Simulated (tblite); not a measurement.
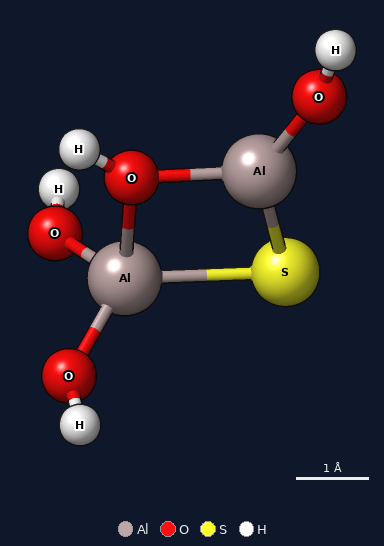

Fig. 1: The starting structure (ball-and-stick view, seen at a tilt). Sticks mark near contacts. Bond lengths as drawn: Al–O 1.67 to 2.02 Å, Al–S 2.09 to 2.25 Å and H–O 0.95 to 0.96 Å.

# Run report: Al$_{2}$H$_{4}$SO$_{4}$, geometry relaxation

Al$_{2}$H$_{4}$SO$_{4}$ ([(OH)2Al]2S), computed with IPEA1-xTB, R-SCC, ALPB solvent dmso (tblite 0.8.0).

The geometry comes from this level: GFN1-xTB.

### Input (xtb_job.py)
```python
import json
import numpy as np
from tblite.interface import Calculator
from tblite.interface import symbols_to_numbers
from scipy.optimize import minimize

symbols = list(map(str, np.loadtxt("geom.xyz", skiprows=2, usecols=0, dtype=str, ndmin=1)))
numbers = np.array(symbols_to_numbers(symbols))
positions = np.loadtxt("geom.xyz", skiprows=2, usecols=(1, 2, 3), ndmin=2) / 0.5291772

calculator = Calculator("IPEA1-xTB", numbers, positions, charge=0, uhf=0)
calculator.set("verbosity", 0)
calculator.add("alpb-solvation", "dmso")
last, frames, energies, grads = [None], [], [], []

def fun(x):
    calculator.update(x.reshape(-1, 3))
    last[0] = calculator.singlepoint(last[0])
    return float(last[0].get('energy')), last[0].get('gradient').ravel()

def show(x):
    e, g = fun(x)
    frames.append(x.reshape(-1, 3).tolist())
    energies.append(e)
    grads.append(g.reshape(-1, 3).tolist())
    print(f"{len(energies) - 1:4d} {e:16.9f} {np.abs(g).max():12.3e} {np.linalg.norm(g):12.3e}")

print("step      energy/Eh       max grad     grad norm")
show(positions.ravel())
opt = minimize(fun, positions.ravel(), jac=True, method="BFGS", callback=show, options={"gtol": 0.001, "maxiter": 500})
print("converged:", opt.success, "-", opt.message)
fun(opt.x)
wfn = last[0]
final = opt.x.reshape(-1, 3)
print("final geometry (angstrom)")
for s, p in zip(symbols, final * 0.529177210903):
    print(f"{s:<2} {p[0]:12.6f} {p[1]:12.6f} {p[2]:12.6f}")
print(f"total energy: {wfn.get('energy') * 2625.4996:.8f} kJ/mol")
eps = np.atleast_2d(wfn.get("orbital-energies")) * 27.211386
occ = np.atleast_2d(wfn.get("orbital-occupations"))
filled = occ.sum(axis=0) if eps.shape[0] == 1 else occ[0]
homo = np.nonzero(filled > 0.5)[0].max()
print(f"HOMO {eps[0, homo]:.4f} eV")
if homo + 1 < eps.shape[1]:
    print(f"LUMO {eps[0, homo + 1]:.4f} eV, gap {eps[0, homo + 1] - eps[0, homo]:.4f} eV")
mu = wfn.get("dipole") * 2.541746
print(f"Dipole moment: {np.linalg.norm(mu):.4f} D, components " + " ".join(f"{c:.4f}" for c in mu))
q = wfn.get("charges")
print("Charges:", " ".join(f"{s}{i + 1}={c:+.4f}" for i, (s, c) in enumerate(zip(symbols, q))))
out = {k: np.asarray(wfn.get(k)).tolist() for k in ("energy", "gradient", "charges", "dipole", "orbital-energies", "orbital-occupations")}
out.update(symbols=symbols, positions=(positions * 0.529177210903).tolist(), final=final.tolist(), frames=frames, step_energies=energies, grads=grads, success=bool(opt.success))
json.dump(out, open("results.json", "w"))
```

### File geom.xyz
```
11
start geometry
Al     0.396430    -1.115850     0.436670
O      0.756690    -1.246280     2.093340
O      1.597360    -1.934450    -0.445830
S     -1.738500    -1.097740    -0.275910
Al    -1.175430     0.886800    -0.630270
O     -1.820630     2.307980    -1.235760
O      0.512040     0.843250    -0.054420
H      0.343300    -1.099020     2.939640
H      1.803380    -2.179110    -1.343720
H     -1.941510     3.207310    -1.521080
H      1.266880     1.427110     0.037360
```

Machine: 1 thread of Arm Neoverse V2, 24 GiB of memory available, shared host.

Launched with:
```bash
python xtb_job.py
```

### What the program printed
```
step      energy/Eh       max grad     grad norm
   0    -27.958005914    2.794e-02    4.818e-02
   1    -27.959452862    1.208e-02    2.711e-02
   2    -27.960370926    9.290e-03    2.130e-02
   3    -27.961152937    9.953e-03    1.928e-02
   4    -27.961676769    1.030e-02    1.684e-02
   5    -27.962041745    4.455e-03    9.227e-03
   6    -27.962126419    2.313e-03    5.430e-03
   7    -27.962170237    2.583e-03    5.422e-03
   8    -27.962239123    4.661e-03    7.078e-03
   9    -27.962345167    5.746e-03    8.741e-03
  10    -27.962468622    4.649e-03    8.257e-03
  11    -27.962544696    3.028e-03    5.608e-03
  12    -27.962588261    2.007e-03    4.033e-03
  13    -27.962613549    1.782e-03    3.842e-03
  14    -27.962638625    1.677e-03    3.734e-03
  15    -27.962662580    1.601e-03    3.678e-03
  16    -27.962687246    1.850e-03    3.710e-03
  17    -27.962709662    1.558e-03    3.470e-03
  18    -27.962726440    1.485e-03    2.762e-03
  19    -27.962737290    1.514e-03    2.212e-03
  20    -27.962745618    1.197e-03    2.201e-03
  21    -27.962754735    1.209e-03    2.290e-03
  22    -27.962762748    1.043e-03    1.853e-03
  23    -27.962766836    5.790e-04    1.143e-03
converged: True - Optimization terminated successfully.
final geometry (angstrom)
Al     0.432575    -1.054129     0.430467
O      0.755994    -1.345082     2.060608
O      1.579301    -1.982532    -0.388077
S     -1.742629    -1.020756    -0.304200
Al    -1.144395     0.972281    -0.641324
O     -1.905961     2.288306    -1.258743
O      0.511923     0.806885    -0.038575
H      0.399492    -1.116017     2.919162
H      1.824139    -2.183768    -1.291544
H     -1.950993     3.204924    -1.521139
H      1.240565     1.429887     0.033385
total energy: -73416.23314151 kJ/mol
HOMO -11.3660 eV
LUMO -7.7821 eV, gap 3.5840 eV
Dipole moment: 8.6354 D, components 1.1880 8.3544 -1.8340
Charges: Al1=+0.3305 O2=-0.4050 O3=-0.4050 S4=-0.2483 Al5=+0.3747 O6=-0.3736 O7=-0.3208 H8=+0.2494 H9=+0.2492 H10=+0.2857 H11=+0.2633
```

### Trajectory as extended XYZ (Å, eV, eV/Å), 10 of the 24 frames kept, from step=0 to step=23
```
11
Properties=species:S:1:pos:R:3:forces:R:3 step=0 energy=-760.77610
Al    0.3964   -1.1159    0.4367    0.5950   0.4393   0.0589
O     0.7567   -1.2463    2.0933    0.1303  -0.1916  -0.6601
O     1.5974   -1.9345   -0.4458   -0.2794   0.1522   0.6306
S    -1.7385   -1.0977   -0.2759   -0.3009  -0.1949  -0.0458
Al   -1.1754    0.8868   -0.6303    0.2513   1.4367  -0.3053
O    -1.8206    2.3080   -1.2358    0.2044  -0.9590   0.3306
O     0.5120    0.8433   -0.0544   -0.4529  -0.9104   0.0957
H     0.3433   -1.0990    2.9396   -0.0884   0.0251   0.1839
H     1.8034   -2.1791   -1.3437    0.0236  -0.0544  -0.1944
H    -1.9415    3.2073   -1.5211   -0.0230   0.0629  -0.0238
H     1.2669    1.4271    0.0374   -0.0599   0.1940  -0.0703
11
Properties=species:S:1:pos:R:3:forces:R:3 step=3 energy=-760.86173
Al    0.4197   -1.0882    0.4361   -0.0005   0.3237  -0.0874
O     0.7575   -1.2552    2.0796    0.0332  -0.1344   0.0037
O     1.5910   -1.9345   -0.4318    0.0418  -0.0934   0.0724
S    -1.7476   -1.0923   -0.2804    0.1254   0.5118  -0.0995
Al   -1.1598    0.9307   -0.6369    0.1765  -0.4990   0.1971
O    -1.8199    2.2928   -1.2313   -0.1684   0.0671  -0.0750
O     0.5060    0.8085   -0.0470    0.0642  -0.1635   0.0671
H     0.3469   -1.1005    2.9326    0.0751  -0.0250  -0.1279
H     1.8005   -2.1770   -1.3359   -0.0361   0.0381   0.1417
H    -1.9407    3.1921   -1.5166   -0.0411   0.1109  -0.0423
H     1.2466    1.4237    0.0317   -0.2700  -0.1363  -0.0499
11
Properties=species:S:1:pos:R:3:forces:R:3 step=5 energy=-760.88592
Al    0.4327   -1.0588    0.4320   -0.0660   0.0077  -0.0212
O     0.7594   -1.2667    2.0723    0.0771  -0.1314  -0.0522
O     1.5895   -1.9391   -0.4207    0.0312  -0.0687   0.1351
S    -1.7475   -1.0669   -0.2873    0.0490   0.2046  -0.0435
Al   -1.1441    0.9343   -0.6324   -0.0738  -0.2291   0.0408
O    -1.8273    2.2878   -1.2324   -0.1043  -0.0535  -0.0209
O     0.5059    0.7824   -0.0400   -0.0044   0.0518  -0.0111
H     0.3525   -1.1026    2.9226    0.0201  -0.0014   0.0116
H     1.7972   -2.1740   -1.3248    0.0133  -0.0045  -0.0010
H    -1.9419    3.1875   -1.5157   -0.0298   0.1807  -0.0575
H     1.2237    1.4159    0.0265    0.0876   0.0438   0.0199
11
Properties=species:S:1:pos:R:3:forces:R:3 step=8 energy=-760.89129
Al    0.4307   -1.0564    0.4307    0.0335  -0.0276   0.0128
O     0.7639   -1.2774    2.0700    0.0048  -0.0913   0.0063
O     1.5918   -1.9454   -0.4123    0.0062  -0.0599   0.0316
S    -1.7468   -1.0559   -0.2905   -0.0684  -0.1032   0.0010
Al   -1.1482    0.9286   -0.6320   -0.0124   0.2397  -0.0671
O    -1.8357    2.2872   -1.2351   -0.0736   0.0541  -0.0395
O     0.5070    0.7853   -0.0400    0.0185   0.0743  -0.0098
H     0.3561   -1.1034    2.9198    0.0576  -0.0176  -0.0604
H     1.7972   -2.1733   -1.3206   -0.0022   0.0143   0.0859
H    -1.9431    3.1930   -1.5174    0.0113  -0.0867   0.0291
H     1.2271    1.4177    0.0274    0.0248   0.0039   0.0100
11
Properties=species:S:1:pos:R:3:forces:R:3 step=10 energy=-760.89753
Al    0.4306   -1.0536    0.4294    0.0712  -0.0391   0.0278
O     0.7728   -1.3050    2.0647   -0.0702  -0.0234   0.0217
O     1.5961   -1.9615   -0.3926   -0.0486  -0.0126  -0.0518
S    -1.7510   -1.0433   -0.2963   -0.0303  -0.1631   0.0288
Al   -1.1563    0.9384   -0.6368    0.1516   0.2391  -0.0134
O    -1.8568    2.2878   -1.2424   -0.0798   0.0945  -0.0524
O     0.5091    0.7947   -0.0408   -0.0124   0.0578  -0.0160
H     0.3669   -1.1063    2.9106    0.0661  -0.0242  -0.0555
H     1.7974   -2.1711   -1.3068    0.0131   0.0033   0.0898
H    -1.9447    3.1978   -1.5188    0.0076  -0.0851   0.0276
H     1.2358    1.4220    0.0298   -0.0683  -0.0473  -0.0065
11
Properties=species:S:1:pos:R:3:forces:R:3 step=13 energy=-760.90148
Al    0.4346   -1.0518    0.4298   -0.0374  -0.0256   0.0007
O     0.7746   -1.3238    2.0601   -0.0393  -0.0114  -0.0124
O     1.5947   -1.9713   -0.3814   -0.0419   0.0049  -0.0176
S    -1.7525   -1.0390   -0.2989    0.0917   0.0580   0.0089
Al   -1.1513    0.9538   -0.6388    0.0394  -0.0399   0.0239
O    -1.8746    2.2893   -1.2488   -0.0510  -0.0284  -0.0089
O     0.5081    0.7996   -0.0416   -0.0223  -0.0052  -0.0014
H     0.3768   -1.1092    2.9039    0.0193  -0.0022   0.0579
H     1.7992   -2.1703   -1.2952    0.0510  -0.0311  -0.0312
H    -1.9459    3.2002   -1.5195   -0.0099   0.0671  -0.0199
H     1.2364    1.4226    0.0304    0.0004   0.0139   0.0001
11
Properties=species:S:1:pos:R:3:forces:R:3 step=15 energy=-760.90281
Al    0.4338   -1.0543    0.4304   -0.0541   0.0083  -0.0152
O     0.7712   -1.3294    2.0589   -0.0245  -0.0113   0.0208
O     1.5910   -1.9737   -0.3811   -0.0094  -0.0126  -0.0301
S    -1.7472   -1.0369   -0.2984    0.0572   0.0823  -0.0081
Al   -1.1459    0.9584   -0.6381   -0.0817   0.0023  -0.0285
O    -1.8836    2.2898   -1.2519   -0.0079  -0.0223   0.0041
O     0.5065    0.8020   -0.0422    0.0382  -0.0261   0.0248
H     0.3816   -1.1105    2.9054    0.0165  -0.0024   0.0553
H     1.8033   -2.1722   -1.2931    0.0470  -0.0293  -0.0322
H    -1.9466    3.2036   -1.5205   -0.0025  -0.0198   0.0062
H     1.2360    1.4231    0.0306    0.0212   0.0308   0.0029
11
Properties=species:S:1:pos:R:3:forces:R:3 step=18 energy=-760.90455
Al    0.4289   -1.0574    0.4303    0.0450   0.0214   0.0056
O     0.7645   -1.3393    2.0594   -0.0265   0.0032   0.0207
O     1.5852   -1.9790   -0.3830   -0.0076  -0.0060  -0.0344
S    -1.7371   -1.0278   -0.2990   -0.0763  -0.0097  -0.0251
Al   -1.1458    0.9664   -0.6402   -0.0167   0.0461  -0.0190
O    -1.8977    2.2894   -1.2564    0.0070   0.0130  -0.0007
O     0.5082    0.8050   -0.0411    0.0327   0.0032   0.0147
H     0.3905   -1.1128    2.9115    0.0211  -0.0107   0.0127
H     1.8132   -2.1773   -1.2918    0.0225  -0.0147   0.0065
H    -1.9481    3.2060   -1.5211   -0.0055  -0.0513   0.0136
H     1.2381    1.4266    0.0315    0.0043   0.0055   0.0054
11
Properties=species:S:1:pos:R:3:forces:R:3 step=20 energy=-760.90507
Al    0.4299   -1.0561    0.4303    0.0341   0.0126   0.0056
O     0.7615   -1.3423    2.0600   -0.0151   0.0018  -0.0067
O     1.5831   -1.9808   -0.3845   -0.0126   0.0023  -0.0073
S    -1.7377   -1.0242   -0.3008   -0.0615  -0.0044  -0.0212
Al   -1.1465    0.9706   -0.6415    0.0404  -0.0379   0.0233
O    -1.9014    2.2889   -1.2575   -0.0077  -0.0060  -0.0007
O     0.5101    0.8047   -0.0398   -0.0089   0.0221  -0.0048
H     0.3941   -1.1139    2.9141    0.0124  -0.0072   0.0170
H     1.8173   -2.1796   -1.2914    0.0189  -0.0139  -0.0044
H    -1.9489    3.2047   -1.5208   -0.0129   0.0283  -0.0106
H     1.2386    1.4280    0.0319    0.0131   0.0023   0.0097
11
Properties=species:S:1:pos:R:3:forces:R:3 step=23 energy=-760.90565
Al    0.4326   -1.0541    0.4305   -0.0298   0.0126  -0.0144
O     0.7560   -1.3451    2.0606   -0.0001  -0.0002  -0.0162
O     1.5793   -1.9825   -0.3881   -0.0046   0.0031   0.0100
S    -1.7426   -1.0208   -0.3042    0.0071   0.0054  -0.0010
Al   -1.1444    0.9723   -0.6413    0.0094  -0.0217   0.0093
O    -1.9060    2.2883   -1.2587    0.0128  -0.0089   0.0070
O     0.5119    0.8069   -0.0386   -0.0085   0.0120  -0.0033
H     0.3995   -1.1160    2.9192    0.0080  -0.0061   0.0007
H     1.8241   -2.1838   -1.2915    0.0059  -0.0056   0.0028
H    -1.9510    3.2049   -1.5211   -0.0101   0.0087  -0.0044
H     1.2406    1.4299    0.0334    0.0099   0.0008   0.0096
```

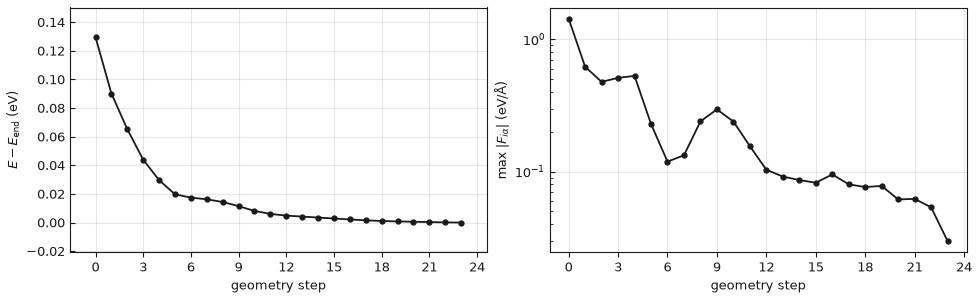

Fig. 2: Progress of the relaxation, step by step (steps are counted from 0).

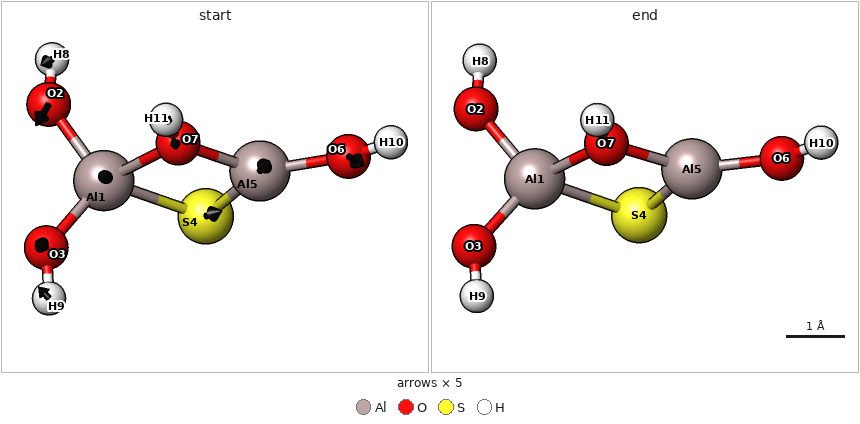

Fig. 3: Before (left) and after (right) the relaxation, at one scale (ball-and-stick view, seen at a tilt). The black arrows give the displacements, magnified 5 times. After 23 geometry steps the energy has fallen by 0.130 eV. Largest force component: 1.4 eV/Å at the start, 0.03 eV/Å at the end. O2 moves most after the best rigid fit: 0.10 Å. Largest moves by element: O 0.10 Å, Al 0.09 Å, S 0.08 Å, H 0.06 Å. Among the contacts that change: Al1–O7 2.023 → 1.921 Å, Al1–S4 2.251 → 2.296 Å, Al5–O6 1.674 → 1.641 Å, S4–Al5 2.093 → 2.108 Å. Among the angles that change: Al5–O6–H10 163.8° → 153.6°, O6–Al5–O7 120.1° → 129.6°, Al5–O7–H11 139.6° → 132.4°. (Atoms are counted from 1 in the order of the input.)

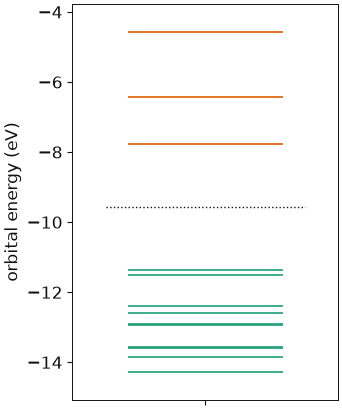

Fig. 4: Orbital energies near the frontier; the dotted line parts filled from empty levels, and levels within 0.02 eV of each other stand side by side. Highest filled −11.37 eV, lowest empty −7.78 eV, 3.59 eV apart.

### Key numbers

| quantity | value |
| --- | --- |
| outcome | converged |
| total energy | −27.962767 hartree |
| basis functions | 55 |
| largest force | 0.035 eV/Å |
| HOMO | −11.37 eV |
| LUMO | −7.78 eV |
| dipole moment | 8.64 D |
| wall time | 0.7 s |
| peak memory | 0.11 GiB |
